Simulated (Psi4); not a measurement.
**CN− (cyanide) at HF/STO-3G**

Aim: the vertical singlet–triplet gap of CN− (cyanide) at HF/STO-3G, from 2 runs. 

The calculation is run with Psi4 1.11.

1 further run of the same task is left out (it didn't finish).

## 1. The structure to begin with

The species is CN− (2 atoms), meant as a singlet with charge -1. SMILES: `[C-]#N`. Geometry: relaxed at PBE0-D4/def2-TZVPD.

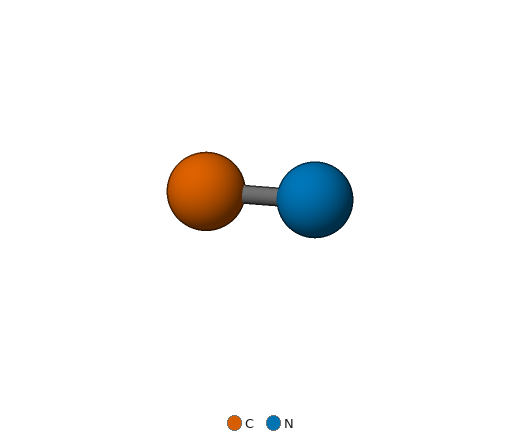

Viewed from a chosen angle; carbon orange, nitrogen blue.

## 2. A single-point energy at HF/STO-3G

Contents of cn.in:

```
memory 1.6 GB

molecule mol {
  -1 1
  C
  N 1 r2

  r2 = 1.169701
  symmetry c1
}

set {
  basis STO-3G
  puream true
  e_convergence 1e-09
  d_convergence 1e-08
  scf_type pk
}

e_tot, wfn = energy("scf", return_wfn=True)
oeprop(wfn, "LOWDIN_CHARGES", "DIPOLE", "MULLIKEN_CHARGES")
```

On the command line:

```console
psi4 cn.in cn.out -n 1
```

cn.out, shortened:

```text
[...]
  Running in c1 symmetry.
[...]
  Nuclear repulsion =   19.000960799503464
[...]
  Multiplicity = 1
[...]
  Nalpha       = 7
  Nbeta        = 7
[...]
    Number of basis functions: 10
[...]
   @RHF iter   1:   -90.91820769642899   -1.17708e+00   1.81478e-02 ADIIS/DIIS
[...]
   @RHF iter   8:   -90.93751338156849   -1.13687e-13   4.76578e-09 DIIS
[...]
    Orbital Energies [Eh]
    ---------------------
    Doubly Occupied:
       1A    -14.797688     2A    -10.452325     3A     -0.717811
       4A     -0.136112     5A      0.011570     6A      0.011570
       7A      0.045291
[...]
  @RHF Final Energy:   -90.93751338156849
   => Energetics <=
    Nuclear Repulsion Energy =             19.0009607995034635
    One-Electron Energy =                -167.8059396286111564
    Two-Electron Energy =                  57.8674654475391890
    Total Energy =                        -90.9375133815684933
[...]
 Multipole Moments:
 ------------------------------------------------------------------------------------
     Multipole            Electronic (a.u.)      Nuclear  (a.u.)        Total (a.u.)
 ------------------------------------------------------------------------------------
 L = 1.  Multiply by 2.5417464519 to convert [e a0] to [Debye]
 Dipole X            :         -0.0000000            0.0000000           -0.0000000
 Dipole Y            :         -0.0000000            0.0000000           -0.0000000
 Dipole Z            :          0.1671847           -0.0015679            0.1656168
 Magnitude           :                                                    0.1656168
[...]
  Mulliken Charges: (a.u.)
   Center  Symbol    Alpha    Beta     Spin     Total
       1     C     3.20542  3.20542  0.00000 -0.41084
       2     N     3.79458  3.79458  0.00000 -0.58916
   Total alpha =  7.00000, Total beta =  7.00000, Total charge = -1.00000
  Lowdin Charges: (a.u.)
   Center  Symbol    Alpha    Beta     Spin     Total
       1     C     3.25428  3.25428  0.00000 -0.50857
       2     N     3.74572  3.74572  0.00000 -0.49143
  Total alpha =  7.00000, Total beta =  7.00000, Total charge = -1.00000
[...]
```

It took 1.6 s on 1 thread of INTEL XEON PLATINUM 8581C at 2.10GHz (Emerald Rapids), shared host; peak memory 0.18 GiB.

## 3. The triplet, same level

Contents of job.in:

```
memory 1600 mb

molecule geom {
  -1 3
  C      0.94429614    -0.30556871     0.48622653
  N     -0.94429614     0.30556871    -0.48622653
  units au
  symmetry c1
  no_reorient
  no_com
}

set globals {
  basis         STO-3G
  reference     uhf
  puream        true
  e_convergence 1e-09
  d_convergence 1e-08
  scf_type      pk
  maxiter       200
}

E, wfn = energy('scf', return_wfn=True)
oeprop(wfn, 'WIBERG_LOWDIN_INDICES', 'DIPOLE', 'LOWDIN_CHARGES')
print_variables()
```

On the command line:

```console
psi4 -n 1 job.in job.out
```

job.out:

```text
[...]
  Running in c1 symmetry.
[...]
  Nuclear repulsion =   19.000956390798844
[...]
  Multiplicity = 3
[...]
  Nalpha       = 8
  Nbeta        = 6
[...]
    Number of basis functions: 10
[...]
   @UHF iter   1:   -90.62691084414878   -8.85784e-01   3.01924e-02 DIIS/ADIIS
[...]
   @UHF iter  16:   -90.69445776238854   -2.87059e-12   9.57584e-09 DIIS
[...]
   @S^2 Observed:                2.125233643E+00
[...]
    Orbital Energies [Eh]
    ---------------------
    Alpha Occupied:
       1A    -14.728020     2A    -10.454458     3A     -0.689111
       4A     -0.241102     5A     -0.086172     6A     -0.006679
       7A      0.023242     8A      0.312098
    Alpha Virtual:
       9A      0.830306    10A      1.620705
    Beta Occupied:
       1A    -14.721418     2A    -10.402511     3A     -0.625419
       4A      0.000821     5A      0.052004     6A      0.107636
[...]
  @UHF Final Energy:   -90.69445776238854
   => Energetics <=
    Nuclear Repulsion Energy =             19.0009563907988444
    One-Electron Energy =                -167.9317393123197917
    Two-Electron Energy =                  58.2363251591324058
    Total Energy =                        -90.6944577623885380
  UHF NO Occupations:
  HONO-2 :    6  A 1.9355190
  HONO-1 :    7  A 1.0000000
[...]
 Multipole Moments:
 ------------------------------------------------------------------------------------
     Multipole            Electronic (a.u.)      Nuclear  (a.u.)        Total (a.u.)
 ------------------------------------------------------------------------------------
 L = 1.  Multiply by 2.5417464519 to convert [e a0] to [Debye]
 Dipole X            :          1.4350668           -0.9442961            0.4907707
 Dipole Y            :         -0.4643792            0.3055687           -0.1588105
 Dipole Z            :          0.7389287           -0.4862265            0.2527022
 Magnitude           :                                                    0.5743997
[...]
```

Run time: 1.5 s. Hardware: 1 thread of INTEL XEON PLATINUM 8581C at 2.10GHz (Emerald Rapids), shared host; peak memory 0.18 GiB.

## 4. Summary of results

At HF/STO-3G:

| quantity | value |
| --- | --- |
| singlet: total energy | -90.93751 Eh |
| singlet: HOMO energy | 1.23 eV |
| singlet: LUMO energy | 22.14 eV |
| singlet: HOMO–LUMO gap (to an unbound level, set by the basis) | 20.91 eV |
| triplet: total energy | -90.69446 Eh |
| triplet: HOMO energy (highest over α and β) | 8.49 eV |
| triplet: LUMO energy (lowest over α and β) | 16.29 eV |
| triplet: ⟨S²⟩ | 2.125 |
| vertical energy of the triplet above the singlet | 6.614 eV |

**Reading.** At this shape the triplet lies 6.61 eV (638 kJ/mol) above the singlet. For an anion a state so high probably lies above electron detachment. In a minimal basis such a difference can be off by several eV, whatever the method. The HOMO (singlet) lies at positive energy, 1.23 eV: the electron is unbound at this level or held by a compact basis; values depend on the basis. ⟨S²⟩ (triplet) is 2.13 where a pure triplet has 2.00: the reference is spin-contaminated. The HOMO (triplet) lies at positive energy, 8.49 eV: the electron is unbound at this level or held by a compact basis; values depend on the basis.
